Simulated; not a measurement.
# Ti3H: a trial structure relaxed

Aim: relax Ti3H from this start, Cu3Au (L1_2) type (Pm-3m, No. 221), and see where it ends.

Computed with an electronic-structure code (DFT r2SCAN, scalar-relativistic, plane waves, PAW, unless a step's input says otherwise).

## 1. The system as given

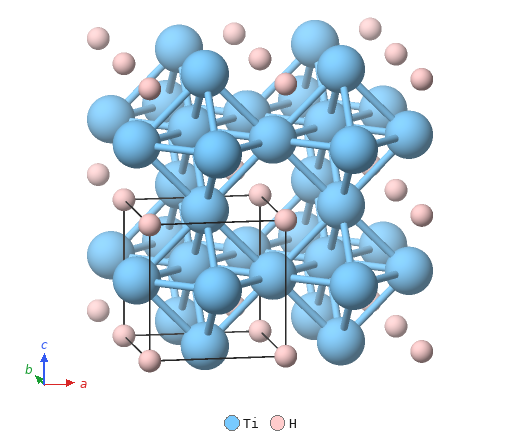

Start, viewed slightly off an axis; titanium blue, hydrogen pink. 2×2×2 cells are drawn. Atoms on the faces are drawn again on the opposite ones.

Coordinates:

```
Ti H
1.0
     3.64769    0.00000    0.00000
     0.00000    3.64769    0.00000
     0.00000    0.00000    3.64769
Ti H
3 1
Direct
  0.00000 0.50000 0.50000
  0.50000 0.00000 0.50000
  0.50000 0.50000 0.00000
  0.00000 0.00000 0.00000
```

## 2. Quick check of gap, pressure and forces

File input.yaml:

```yaml
crystal:
  lattice:
    - [3.6476850233, 0.0, 0.0]
    - [0.0, 3.6476850233, 0.0]
    - [0.0, 0.0, 3.6476850233]
  atoms:
    - { symbol: Ti, position: [0.0, 0.5, 0.5] }
    - { symbol: Ti, position: [0.5, 0.0, 0.5] }
    - { symbol: Ti, position: [0.5, 0.5, 0.0] }
    - { symbol: H, position: [0.0, 0.0, 0.0] }
basis:
  ecutwfc: 500
kpoints:
  mp_grid: { grid: [6, 6, 6] }
hamiltonian:
  xc: r2scan
scf:
  occupations: { method: gaussian, width: 0.1 }
  lower_state_search: "off"
output:
  forces: true
  stress: true
  eigenvalues: true
```

On the command line:

```bash
$ dft run input.yaml --threads 1 --pin off --max-ram 2560MiB --backend cpu --events-out ev --progress --plain --runs-dir out
```

Output, shortened:

```text
[...]
SCF converged after 7 iterations
Free energy (F): -7525.731462 eV
[...]
E sigma→0 (E₀):  -7525.719031 eV
Entropy (-TS):   -0.024862 eV (-6.216 meV/atom)
Fermi energy:    14.858831 eV
[...]
--- Forces (eV/Å), atoms counted from 1 ---
  atom   1  Ti     0.00000000    -0.00000000     0.00000000
  atom   2  Ti    -0.00000000    -0.00000000     0.00000000
  atom   3  Ti    -0.00000000    -0.00000000    -0.00000000
  atom   4  H      0.00000000    -0.00000000     0.00000000
[...]
--- Stress (GPa, compression-positive) ---
       18.550860      -0.000000       0.000000
        0.000000      18.550860      -0.000000
        0.000000       0.000000      18.550860
  P = ⅓ Tr σ = 18.5509 GPa (185.509 kbar)
--- Band table (eV; the first three rows and the last of 20) ---
  k-point 0: bands = ["-43.8350", "-43.3384", "-43.3384", "-19.5389", "-19.5389", "-19.5389", "-18.7005", "-18.7005", "-18.7005", "-18.2065", "-18.2065", "-18.2065", "6.5829", "10.1386", "13.0000", "13.0000", "13.0996", "13.0996", "13.0996", "17.8708", "17.8708", "17.8708", "19.4614"]
[...]
```

Wall time 4.2 s (1 thread of Arm Neoverse V2, shared host); peak memory 0.39 GiB.

From the probe: pressure 18.6 GPa, largest force 0.00 eV/Å, gap on this mesh none (metal). With stress or forces this large, a rough relaxation on a coarse mesh goes ahead of the careful one.

## 3. Rough relaxation on the coarse mesh

Changes to input.yaml since step 2:

```diff
@@ -23 +23,6 @@
   eigenvalues: true
+relax:
+  adjacent_minimum: "off"
+  f_tol: 0.04
+  max_steps: 70
+  cell: { stress_tol: 0.4 }
```

On the command line:

```bash
$ dft run input.yaml --threads 1 --pin off --max-ram 2560MiB --backend cpu --events-out ev --progress --plain --runs-dir out
```

Output:

```text
Warning: RAYON_NUM_THREADS=1 ignored (pool sized by the plan → 1); use --threads N
Engine: dft, aarch64-unknown-linux-gnu
Pseudopotentials: kind: paw
Pseudopotential: Ti, paw, valence charge 12, recommended cutoff 500 eV (meta_gga), Ti.paw
Pseudopotential: H, paw, valence charge 1, recommended cutoff 500 eV (meta_gga), H.paw
Functional definition: r2SCAN
  parameter k0 = 0.174
  parameter k1 = 0.065
  parameter a1 = 4.9479
  exchange = r2scan_x(k0 = k0, k1 = k1, a1 = a1)
  correlation = r2scan_c
Crystal: 4 atoms, lattice volume = 48.535 Å³
Basis set: ecut = 500 eV, 1237 PW (Γ), exchange–correlation on 108×108×108 points (64 copies of the dense FFT grid, shifted against one another)
Bands: 23, of which v1, the nominal top of the filled ones, is band 19 counted from 1 (18 counted from 0)
Symmetry: 48 space group operations
Space group: Pm-3m (ITA 221), of the structure as read, at distance tolerance 3.6e-5 Å
k-points: 20 of 216
Non-local potential: Ti, projectors of the file, l = 0: 3, l = 1: 2, l = 2: 3, l = 3: 1
Non-local potential: H, projectors of the file, l = 0: 2, l = 1: 1
PAW form: soft (Blöchl's): semilocal exchange-correlation on the pseudo side does not see the compensation charge
PAW frozen core: Ti, regenerated for the run's functional (the file was generated under x = pbe(κ = 0.804, μ = 0.2195149727645171), c = pbe(β = 0.06672455060314922))
PAW one-centre angular grid: Ti, 590 points (default); XC on 160 Gauss nodes
PAW one-centre angular grid: H, 302 points (default); XC on 160 Gauss nodes
Initial density: superposition of atomic densities (neutral atoms: chi_scale 0, normalization atom), corrected by the library's trained network
Initial wavefunctions: pseudopotential atomic-orbital guess
Functional: x = r2scan, c = r2scan; τ floored in thin density (d = 2e-4 eV/Å³)
SCF iter   1: F=-7525.699009 eV  HF=-7525.555537 eV  |F-HF|=1.43e-1  |Δ(HF+E_count)|=         —  Δρ=1.16e-2  dr2=4.52e-2  dr2_τ=7.43e-2  ethr=1.77e-3  ⟨swp⟩=4.0  Hψ=1909  notcnv=0
preconditioner: auto → Kerker (q_TF=auto, 2.608 Å⁻¹)  [metal: Δε(μ)=0.070 eV  Ē_g=3.560 eV  σ=0.100 eV  W_gap=0.37  n_scr=18 (ndim 8)  ℏωp=19.2 eV  f_vac=0.000  D(μ)=4.88/eV (n_scr^D=80)]
SCF iter   2: F=-7525.728648 eV  HF=-7525.730504 eV  |F-HF|=1.86e-3  |Δ(HF+E_count)|=   1.75e-1  Δρ=4.63e-3  dr2=8.91e-3  dr2_τ=6.01e-4  ethr=1.22e-4  ⟨swp⟩=2.0  Hψ=1125  notcnv=0  defer=4
SCF iter   3: F=-7525.730734 eV  HF=-7525.731265 eV  |F-HF|=5.30e-4  |Δ(HF+E_count)|=   7.61e-4  Δρ=2.19e-3  dr2=2.45e-3  dr2_τ=7.79e-5  ethr=2.41e-5  ⟨swp⟩=2.1  Hψ=606  notcnv=0  defer=4
SCF iter   4: F=-7525.731448 eV  HF=-7525.731419 eV  |F-HF|=2.93e-5  |Δ(HF+E_count)|=   1.54e-4  Δρ=4.62e-4  dr2=7.33e-5  dr2_τ=3.04e-6  ethr=6.62e-6  ⟨swp⟩=2.2  Hψ=702  notcnv=0  defer=4
SCF iter   5: F=-7525.731461 eV  HF=-7525.731458 eV  |F-HF|=3.19e-6  |Δ(HF+E_count)|=   3.91e-5  Δρ=1.27e-4  dr2=5.18e-6  dr2_τ=1.98e-7  ethr=1.98e-7  ⟨swp⟩=2.0  Hψ=573  notcnv=0  defer=4
SCF iter   6: F=-7525.731462 eV  HF=-7525.731462 eV  |F-HF|=2.14e-7  |Δ(HF+E_count)|=   4.05e-6  Δρ=2.77e-5  dr2=2.14e-7  dr2_τ=1.12e-8  ethr=1.40e-8  ⟨swp⟩=2.0  Hψ=578  notcnv=0  defer=4
SCF iter   7: F=-7525.731462 eV  HF=-7525.731462 eV  |F-HF|=1.20e-8  |Δ(HF+E_count)|=   2.67e-7  Δρ=8.37e-6  dr2=2.41e-8  dr2_τ=7.99e-10  ethr=2.70e-10  ⟨swp⟩=4.8  Hψ=1513  notcnv=0
the search or the solves at the SCF's close seem to have found levels that the self-consistency loop had missed (the run counts 1). By its estimate they hold under 1e-12 electrons; where the run keeps them, the occupations were computed again with them
SCF 1 converged in 7 iterations: F = -7525.731462 eV  dr2 = 2.41e-8
relax step   1: F+E_penalty+E_count = -7525.73146238 eV  Δ(F+E_penalty+E_count) = +0.000e0 eV  max|allowed force component| = 2.810e-29 eV/Å  Δτ_max = 0.0000 Å  P = +18.551 GPa  Ω = 48.535 Å³  (7 SCF iters, dr2 threshold 1.00e-7 eV, accepted)
Crystal: 4 atoms, lattice volume = 55.285 Å³
Basis set: ecut = 500 eV, 1365 PW (Γ), exchange–correlation on 108×108×108 points (64 copies of the dense FFT grid, shifted against one another)
Initial density: handed on by an earlier stage of this run
Initial wavefunctions: those handed on with the density
iter 1 solved again at ethr=1.82e-4 eV; its pass at ethr=3.10e-3 eV (dr2=6.75e-2 eV) is discarded
SCF iter   1: F=-7526.093443 eV  HF=-7525.472400 eV  |F-HF|=6.21e-1  |Δ(HF+E_count)|=         —  Δρ=7.62e-3  dr2=6.88e-2  dr2_τ=4.46e-1  ethr=1.82e-4  ⟨swp⟩=1.0  Hψ=2898  notcnv=0
preconditioner: auto → Kerker (q_TF=auto, 2.552 Å⁻¹)  [metal: Δε(μ)=0.015 eV  Ē_g=3.125 eV  σ=0.100 eV  W_gap=0.09  n_scr=18 (ndim 8)  ℏωp=18.0 eV  f_vac=0.000  D(μ)=6.01/eV (n_scr^D=80)]
SCF iter   2: F=-7526.143879 eV  HF=-7526.156870 eV  |F-HF|=1.30e-2  |Δ(HF+E_count)|=   6.84e-1  Δρ=4.98e-3  dr2=2.41e-2  dr2_τ=5.42e-4  ethr=1.82e-4  ⟨swp⟩=2.0  Hψ=986  notcnv=0
SCF iter   3: F=-7526.153943 eV  HF=-7526.155521 eV  |F-HF|=1.58e-3  |Δ(HF+E_count)|=   1.35e-3  Δρ=1.99e-3  dr2=3.76e-3  dr2_τ=2.95e-4  ethr=6.53e-5  ⟨swp⟩=2.3  Hψ=876  notcnv=0  defer=3
SCF iter   4: F=-7526.155091 eV  HF=-7526.155269 eV  |F-HF|=1.79e-4  |Δ(HF+E_count)|=   2.52e-4  Δρ=1.04e-3  dr2=6.15e-4  dr2_τ=1.93e-5  ethr=1.02e-5  ⟨swp⟩=2.0  Hψ=633  notcnv=0  defer=3
SCF iter   5: F=-7526.155279 eV  HF=-7526.155284 eV  |F-HF|=4.55e-6  |Δ(HF+E_count)|=   1.46e-5  Δρ=3.23e-4  dr2=4.46e-5  dr2_τ=1.97e-6  ethr=1.66e-6  ⟨swp⟩=2.2  Hψ=710  notcnv=0  defer=3
SCF iter   6: F=-7526.155291 eV  HF=-7526.155291 eV  |F-HF|=5.94e-7  |Δ(HF+E_count)|=   6.69e-6  Δρ=7.94e-5  dr2=3.11e-6  dr2_τ=9.91e-8  ethr=1.21e-7  ⟨swp⟩=2.1  Hψ=628  notcnv=0  defer=3
SCF iter   7: F=-7526.155292 eV  HF=-7526.155292 eV  |F-HF|=4.27e-8  |Δ(HF+E_count)|=   1.62e-6  Δρ=2.99e-5  dr2=3.80e-7  dr2_τ=7.43e-9  ethr=1.08e-9  ⟨swp⟩=3.5  Hψ=1755  notcnv=0
the search or the solves at the SCF's close seem to have found levels that the self-consistency loop had missed (the run counts 1). By its estimate they hold under 1e-12 electrons; where the run keeps them, the occupations were computed again with them
SCF 2 converged in 7 iterations: F = -7526.155292 eV  dr2 = 3.80e-7
relax step   2: F+E_penalty+E_count = -7526.15529218 eV  Δ(F+E_penalty+E_count) = -4.238e-1 eV  max|allowed force component| = 3.148e-30 eV/Å  Δτ_max = 0.0000 Å  P = +3.060 GPa  Ω = 55.285 Å³  energy of the carried Pulay correction = -3.880e-3 eV  (7 SCF iters, dr2 threshold 4.00e-7 eV, accepted)
Crystal: 4 atoms, lattice volume = 56.845 Å³
Basis set: ecut = 500 eV, 1419 PW (Γ), exchange–correlation on 108×108×108 points (64 copies of the dense FFT grid, shifted against one another)
iter 1 solved again at ethr=8.01e-6 eV; its pass at ethr=3.10e-3 eV (dr2=2.96e-3 eV) is discarded
SCF iter   1: F=-7526.168601 eV  HF=-7526.136007 eV  |F-HF|=3.26e-2  |Δ(HF+E_count)|=         —  Δρ=1.53e-3  dr2=2.92e-3  dr2_τ=1.86e-2  ethr=8.01e-6  ⟨swp⟩=2.0  Hψ=2785  notcnv=0
preconditioner: auto → Kerker (q_TF=auto, 2.540 Å⁻¹)  [metal: Δε(μ)=0.009 eV  Ē_g=3.100 eV  σ=0.100 eV  W_gap=0.05  n_scr=18 (ndim 8)  ℏωp=17.8 eV  f_vac=0.000  D(μ)=5.69/eV (n_scr^D=80)]
SCF iter   2: F=-7526.170846 eV  HF=-7526.171370 eV  |F-HF|=5.24e-4  |Δ(HF+E_count)|=   3.54e-2  Δρ=8.61e-4  dr2=9.31e-4  dr2_τ=1.86e-5  ethr=7.88e-6  ⟨swp⟩=2.0  Hψ=907  notcnv=0
SCF iter   3: F=-7526.171221 eV  HF=-7526.171298 eV  |F-HF|=7.77e-5  |Δ(HF+E_count)|=   7.16e-5  Δρ=4.26e-4  dr2=1.31e-4  dr2_τ=1.39e-5  ethr=2.52e-6  ⟨swp⟩=2.0  Hψ=678  notcnv=0
SCF iter   4: F=-7526.171267 eV  HF=-7526.171276 eV  |F-HF|=8.66e-6  |Δ(HF+E_count)|=   2.24e-5  Δρ=2.09e-4  dr2=2.66e-5  dr2_τ=5.83e-7  ethr=3.55e-7  ⟨swp⟩=2.0  Hψ=523  notcnv=0
SCF iter   5: F=-7526.171276 eV  HF=-7526.171275 eV  |F-HF|=5.61e-7  |Δ(HF+E_count)|=   6.01e-7  Δρ=5.31e-5  dr2=1.08e-6  dr2_τ=6.27e-8  ethr=7.18e-8  ⟨swp⟩=2.0  Hψ=598  notcnv=0
SCF iter   6: F=-7526.171276 eV  HF=-7526.171276 eV  |F-HF|=5.55e-8  |Δ(HF+E_count)|=   8.45e-7  Δρ=1.26e-5  dr2=7.49e-8  dr2_τ=2.71e-9  ethr=1.08e-9  ⟨swp⟩=5.5  Hψ=1857  notcnv=0
SCF 3 converged in 6 iterations: F = -7526.171276 eV  dr2 = 7.49e-8
relax step   3: F+E_penalty+E_count = -7526.17127624 eV  Δ(F+E_penalty+E_count) = -1.598e-2 eV  max|allowed force component| = 5.628e-29 eV/Å  Δτ_max = 0.0000 Å  P = +0.443 GPa  Ω = 56.845 Å³  energy of the carried Pulay correction = -4.706e-3 eV  (6 SCF iters, dr2 threshold 4.00e-7 eV, accepted)
Crystal: 4 atoms, lattice volume = 57.118 Å³
iter 1 solved again at ethr=2.55e-7 eV; its pass at ethr=3.10e-3 eV (dr2=9.42e-5 eV) is discarded
SCF iter   1: F=-7526.171446 eV  HF=-7526.170463 eV  |F-HF|=9.83e-4  |Δ(HF+E_count)|=         —  Δρ=2.58e-4  dr2=8.43e-5  dr2_τ=5.43e-4  ethr=2.55e-7  ⟨swp⟩=2.0  Hψ=2692  notcnv=0
preconditioner: auto → Kerker (q_TF=auto, 2.538 Å⁻¹)  [metal: Δε(μ)=0.013 eV  Ē_g=3.090 eV  σ=0.100 eV  W_gap=0.08  n_scr=18 (ndim 8)  ℏωp=17.7 eV  f_vac=0.000  D(μ)=5.59/eV (n_scr^D=80)]
SCF iter   2: F=-7526.171511 eV  HF=-7526.171526 eV  |F-HF|=1.56e-5  |Δ(HF+E_count)|=   1.06e-3  Δρ=1.44e-4  dr2=2.79e-5  dr2_τ=5.09e-7  ethr=2.28e-7  ⟨swp⟩=2.0  Hψ=828  notcnv=0
SCF iter   3: F=-7526.171522 eV  HF=-7526.171524 eV  |F-HF|=2.26e-6  |Δ(HF+E_count)|=   2.27e-6  Δρ=7.71e-5  dr2=3.79e-6  dr2_τ=4.03e-7  ethr=7.55e-8  ⟨swp⟩=2.0  Hψ=589  notcnv=0
SCF iter   4: F=-7526.171523 eV  HF=-7526.171523 eV  |F-HF|=1.86e-7  |Δ(HF+E_count)|=   8.46e-7  Δρ=3.59e-5  dr2=7.72e-7  dr2_τ=1.84e-8  ethr=1.02e-8  ⟨swp⟩=2.3  Hψ=633  notcnv=0
SCF iter   5: F=-7526.171523 eV  HF=-7526.171523 eV  |F-HF|=2.26e-8  |Δ(HF+E_count)|=   4.31e-8  Δρ=9.41e-6  dr2=3.30e-8  dr2_τ=2.03e-9  ethr=1.08e-9  ⟨swp⟩=5.2  Hψ=2059  notcnv=0
SCF 4 converged in 5 iterations: F = -7526.171523 eV  dr2 = 3.30e-8
relax step   4: F+E_penalty+E_count = -7526.17152314 eV  Δ(F+E_penalty+E_count) = -2.469e-4 eV  max|allowed force component| = 4.520e-30 eV/Å  Δτ_max = 0.0000 Å  P = +0.015 GPa  Ω = 57.118 Å³  energy of the carried Pulay correction = -4.848e-3 eV  (5 SCF iters, dr2 threshold 4.00e-7 eV, accepted)
Basis set: ecut = 500 eV, 1419 PW (Γ), exchange–correlation on 120×120×120 points (64 copies of the dense FFT grid, shifted against one another)
Initial wavefunctions: pseudopotential atomic-orbital guess (no wavefunctions were taken with the density)
iter 1 solved again at ethr=5.92e-8 eV; its pass at ethr=3.10e-3 eV (dr2=2.19e-5 eV) is discarded
SCF iter   1: F=-7526.177501 eV  HF=-7526.177303 eV  |F-HF|=1.98e-4  |Δ(HF+E_count)|=         —  Δρ=4.54e-4  dr2=1.09e-5  dr2_τ=1.04e-4  ethr=5.92e-8  ⟨swp⟩=3.1  Hψ=3018  notcnv=0
preconditioner: auto → Kerker (q_TF=auto, 2.538 Å⁻¹)  [metal: Δε(μ)=0.013 eV  Ē_g=3.091 eV  σ=0.100 eV  W_gap=0.07  n_scr=18 (ndim 8)  ℏωp=17.7 eV  f_vac=0.000  D(μ)=5.57/eV (n_scr^D=80)]
SCF iter   2: F=-7526.177503 eV  HF=-7526.177450 eV  |F-HF|=5.33e-5  |Δ(HF+E_count)|=   1.47e-4  Δρ=2.47e-4  dr2=5.14e-6  dr2_τ=7.26e-6  ethr=2.94e-8  ⟨swp⟩=2.0  Hψ=845  notcnv=0
SCF iter   3: F=-7526.177506 eV  HF=-7526.177505 eV  |F-HF|=1.10e-6  |Δ(HF+E_count)|=   5.51e-5  Δρ=4.41e-5  dr2=2.51e-7  dr2_τ=2.31e-7  ethr=1.39e-8  ⟨swp⟩=3.0  Hψ=872  notcnv=0
SCF iter   4: F=-7526.177506 eV  HF=-7526.177506 eV  |F-HF|=1.66e-8  |Δ(HF+E_count)|=   1.41e-6  Δρ=8.94e-6  dr2=5.62e-8  dr2_τ=1.67e-9  ethr=6.80e-10  ⟨swp⟩=2.0  Hψ=771  notcnv=0
SCF iter   5: F=-7526.177506 eV  HF=-7526.177506 eV  |F-HF|=1.68e-9  |Δ(HF+E_count)|=   2.80e-8  Δρ=2.77e-6  dr2=7.36e-9  dr2_τ=3.09e-10  ethr=1.52e-10  ⟨swp⟩=2.0  Hψ=590  notcnv=0
SCF iter   6: F=-7526.177506 eV  HF=-7526.177506 eV  |F-HF|=4.37e-10  |Δ(HF+E_count)|=  5.91e-10  Δρ=9.89e-7  dr2=8.07e-10  dr2_τ=1.86e-11  ethr=6.92e-12  ⟨swp⟩=4.0  Hψ=1393  notcnv=0
SCF 5 converged in 6 iterations: F = -7526.177506 eV  dr2 = 8.07e-10
relax step   5: F+E_penalty+E_count = -7526.17750611 eV  Δ(F+E_penalty+E_count) = -5.983e-3 eV  max|allowed force component| = 1.139e-29 eV/Å  Δτ_max = 0.0000 Å  P = +0.051 GPa  Ω = 57.118 Å³  stress off target by 5.12e-2 GPa  SCF on the basis re-selected at this cell (its energy is not comparable with the rows above)  (6 SCF iters)
basis re-selected at this cell: Δ(F+E_penalty+E_count) = -5.983e-3 eV, ΔP = +0.036 GPa vs the last step (what re-selecting the basis moved, of the pressure what is left beyond the Pulay correction that the steps carried, after the strain that the cell walked since its last selection, with what the two solves' SCF thresholds leave and, on support functions, any second-order correction that the steps lacked; it is no measure of the basis error at this ecutwfc). The dense FFT grid was sized anew with the basis: this SCF ran on 30×30×30 points, the steps before it on 27×27×27, so part of this shift can come from that change (see relax.cell in the input reference). This SCF's stress stands 5.12e-2 GPa from its target on what of the cell is left free (relax.cell.stress_tol is 4.00e-1 GPa) and its largest allowed force component is 1.14e-29 eV/Å (relax.f_tol is 4.00e-2 eV/Å): within both
SCF converged after 6 iterations
Free energy (F): -7526.177506 eV
Harris-Foulkes:  -7526.177506 eV  (|F-HF|=4.37e-10)
Internal energy: -7526.149693 eV  (E = F + TS)
E sigma→0 (E₀):  -7526.163599 eV
Entropy (-TS):   -0.027813 eV (-6.953 meV/atom)
Fermi energy:    12.308186 eV
--- Per-component energies (eV) ---
  E_band       = -535.084022
  E_kinetic    = 835.456713
  E_local      = -2755.291055  (includes V_loc(G=0)·N_el)
  E_nonlocal   = 29.006908
  E_hartree    = 1142.459217
  E_xc         = -286.575178
  E_vxc        = -410.756322  (∫ρ·V_xc dr)
  E_paw        = -3174.304125  (= ΣΔE_a)
  E_vpaw       = -547.211933  (= ΣTr[D̂ρ^β])
  E_aug_tail   = 0.000009  (compensation charges beyond the density's cutoff)
  E_vtau       = 28.794956  (kinetic-family band-sum trace: ∫τ·v_τ [+ j·A + Jᵃ·Aᵃ] dr)
  E_ewald      = -3316.141809
  E_core_change = -0.760371  (= ΣΔE_core)
  E_smearing   = -0.027813  (= −TS)
  E_closure    = -0.000000  (closes the sum)
  Σ components = -7526.177506   (vs F -7526.177506, Δ=0.00e0)
--- Forces (eV/Å), atoms counted from 1 ---
  atom   1  Ti    -0.00000000    -0.00000000     0.00000000
  atom   2  Ti     0.00000000     0.00000000    -0.00000000
  atom   3  Ti     0.00000000    -0.00000000     0.00000000
  atom   4  H      0.00000000    -0.00000000     0.00000000
  max |Σ_I F_I| component: 2.60e-29 eV/Å
--- Stress (GPa, compression-positive) ---
        0.051184      -0.000000      -0.000000
       -0.000000       0.051184      -0.000000
       -0.000000      -0.000000       0.051184
  P = ⅓ Tr σ = 0.0512 GPa (0.512 kbar)
--- Band table (eV; the first three rows and the last of 20) ---
  k-point 0: bands = ["-46.6006", "-46.3274", "-46.3274", "-22.1213", "-22.1213", "-22.1213", "-21.6431", "-21.6431", "-21.6431", "-21.2613", "-21.2613", "-21.2613", "4.6337", "8.3536", "10.7726", "10.7726", "10.9314", "10.9314", "10.9314", "14.8745", "14.8745", "14.8745", "15.9487"]
  k-point 1: bands = ["-46.5845", "-46.3436", "-46.3272", "-22.0894", "-22.0894", "-22.0749", "-21.6547", "-21.6547", "-21.6486", "-21.3234", "-21.2839", "-21.2839", "4.9374", "8.5527", "10.6657", "11.0278", "11.0673", "11.0969", "11.0969", "14.4225", "14.4225", "14.6488", "14.7062"]
  k-point 2: bands = ["-46.5429", "-46.3852", "-46.3266", "-22.0113", "-22.0113", "-21.9479", "-21.6918", "-21.6918", "-21.6593", "-21.4819", "-21.3295", "-21.3295", "5.7398", "8.7490", "10.3228", "11.2480", "11.5482", "11.5482", "11.8121", "13.5633", "13.5633", "13.9272", "14.3457"]
  k-point 19: bands = ["-46.4157", "-46.4157", "-46.4157", "-22.3590", "-22.1042", "-22.1042", "-22.1042", "-21.3703", "-21.3703", "-21.3703", "-21.2238", "-21.2238", "6.8069", "10.2515", "10.2515", "10.2515", "13.1220", "13.1220", "13.1220", "13.6263", "13.7432", "13.7432", "13.7432"]
--- Relaxed structure (4 steps of the walk, 4 accepted, 1 SCFs on fresh bases) ---
  F+E_penalty+E_count = -7526.17750611 eV   max|allowed force component| = 1.139e-29 eV/Å   (the final SCF, on the basis selected at the relaxed cell)
  cell:  # Å, volume = 57.1180 Å³
    - [3.8511541541148304, 1.4966080609509145e-33, -5.7777898331617076e-34]
    - [1.4324103961380067e-33, 3.8511541541148304, -1.2839532962581572e-34]
    - [-5.7777898331617076e-34, -1.2839532962581572e-34, 3.8511541541148304]
  atoms:
    - { symbol: Ti, position: [3.9599018255861516e-35, 0.5, 0.5] }
    - { symbol: Ti, position: [0.5, 4.344892280842542e-35, 0.5] }
    - { symbol: Ti, position: [0.5, 0.5, 2.1999454586584942e-35] }
    - { symbol: H, position: [1.8039552760924811e-34, -5.33486773723206e-35, -3.9599018255818154e-35] }
```

Run time: 19 s. Hardware: 1 thread of Arm Neoverse V2, shared host; peak memory 0.45 GiB.

Step by step:

```csv
step,E - E(step 1) (eV/cell),largest force component (eV/Å),pressure (GPa),volume (Å³)
1,0.0000,0.0000,18.55,48.53
2,-0.4238,0.0000,3.06,55.28
3,-0.4398,0.0000,0.44,56.84
4,-0.4401,0.0000,0.02,57.12
5,-0.4460,0.0000,0.05,57.12
```

Step 1 is the start. Step 5 repeats the geometry before it on a plane-wave basis chosen anew for that cell, so its energy need not be comparable with the rows above.

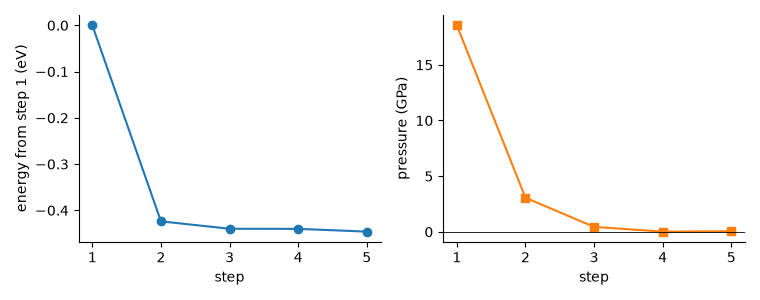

Energy and pressure along the relaxation.

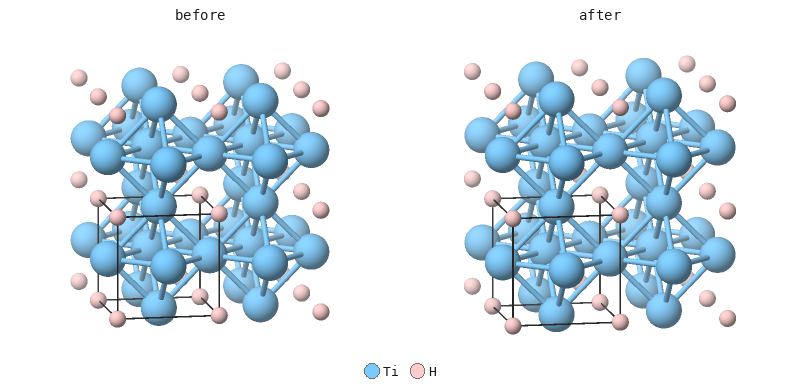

Before and after, at one scale.

|  | before | after | change |
| --- | --- | --- | --- |
| a (Å) | 3.648 | 3.851 | +5.6 % |
| b (Å) | 3.648 | 3.851 | +5.6 % |
| c (Å) | 3.648 | 3.851 | +5.6 % |
| volume (Å³/atom) | 12.13 | 14.28 | +17.7 % |
| shortest distance (Å) | 2.579 | 2.723 | +5.6 % |
| space group (0.01 Å) | Pm-3m | Pm-3m | same |

Forces and stress were held to the start's 48 operations: a distortion of lower symmetry was not tested.

(Continued in part 2 of 3.)
